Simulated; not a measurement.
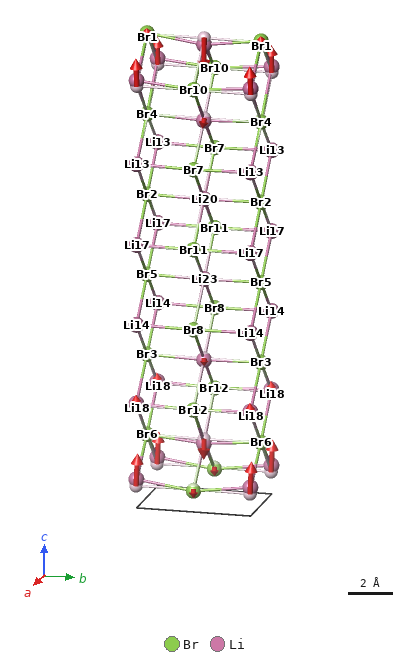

A relaxation of a slab of composition Br12Li12. The starting structure is drawn faded, the final one solid; red arrows show the displacements, magnified 5 times.

The picture is a ball-and-stick view of the cell of the calculation, outlined in the plane, without the vacuum (origin shifted), seen slightly off an axis.

Computed with DFT, PBEsol, PAW, plane waves.

Input
```yaml
crystal:
  lattice:
    - [2.705657, -2.705657, 0.000000]
    - [0.000000, 0.000000, 5.411314]
    - [-24.073502, -24.073502, 0.000000]
  atoms:
    - { symbol: Br, position: [0.491262, 0.000750, 0.808777] }
    - { symbol: Br, position: [0.490957, 0.003100, 0.584462] }
    - { symbol: Br, position: [0.500354, 0.998472, 0.359675] }
    - { symbol: Br, position: [0.506232, 0.008016, 0.696682] }
    - { symbol: Br, position: [0.492580, 0.998243, 0.472303] }
    - { symbol: Br, position: [0.500553, 0.998946, 0.247179] }
    - { symbol: Br, position: [0.997315, 0.497967, 0.640111] }
    - { symbol: Br, position: [0.993383, 0.498919, 0.416424] }
    - { symbol: Br, position: [0.996695, 0.499060, 0.191504] }
    - { symbol: Br, position: [0.999627, 0.495916, 0.752048] }
    - { symbol: Br, position: [0.004637, 0.495452, 0.527563] }
    - { symbol: Br, position: [0.004654, 0.499695, 0.303910] }
    - { symbol: Li, position: [0.000480, 0.000333, 0.640426] }
    - { symbol: Li, position: [0.997191, 0.004277, 0.415600] }
    - { symbol: Li, position: [0.998199, 0.996108, 0.190688] }
    - { symbol: Li, position: [0.992749, 0.001830, 0.751306] }
    - { symbol: Li, position: [0.997703, 0.005433, 0.527162] }
    - { symbol: Li, position: [0.000307, 0.000130, 0.303107] }
    - { symbol: Li, position: [0.497512, 0.501130, 0.809276] }
    - { symbol: Li, position: [0.504720, 0.494056, 0.584442] }
    - { symbol: Li, position: [0.497535, 0.499966, 0.359829] }
    - { symbol: Li, position: [0.494560, 0.502937, 0.696430] }
    - { symbol: Li, position: [0.507361, 0.503001, 0.471559] }
    - { symbol: Li, position: [0.495434, 0.499875, 0.246113] }
kpoints:
  mp_grid: { grid: [6, 4, 1] }
hamiltonian:
  xc: pbesol
scf:
  occupations: { method: fermi_dirac, width: 0.01 }
relax:
  f_tol: 0.03
  max_steps: 80
  escape_saddle: false
  adjacent_minimum: "off"
output:
  forces: true
  eigenvalues: true
  populations: true
  write_density: true
  write_potential: true
  elf: true
  volumetric_format: npy
```

Run as
```bash
dft run in.yaml --threads 2 --pin off --max-ram 20900MiB --runs-dir r --events-out ev --progress --plain --backend cuda --devices 0, --max-vram 18GiB
```

Atoms of which element are displaced furthest, and by how much?

Lithium: up to 0.32 Å, against 0.09 Å for bromine.

What did the optimiser do to the structure, and how much energy did it gain?

The largest move relative to the layer's centre is that of Li19, 0.32 Å along the normal (−c). Largest moves by element: Li 0.32 Å, Br 0.09 Å. The cell doesn't change. Near-neighbour distances that change, for instance: Br10–Li19 2.736 → 2.509 Å, Br4–Li16 2.632 → 2.848 Å, Br6–Li15 2.719 → 2.508 Å, Br4–Li16 (another image) 2.706 → 2.859 Å. Bond angles that change, for instance: Br9–Li15–Br9 178.8° → 164.5°, Li15–Br9–Li15 178.8° → 164.5°, Br1–Li19–Br1 178.8° → 164.5°. The energy falls by 0.252 eV per cell of the calculation in 5 accepted moves (6 points after the start). The largest force component goes from 0.38 to 0.0061 eV/Å. 1 step only repeated the SCF at the same geometry.

The run behind this (24 atoms in its input, 3 SCF iterations) needed 75 s of wall time on one NVIDIA H100 GPU, with 2 threads of AMD EPYC 7R13. The host was shared with other jobs. The program was a development build.
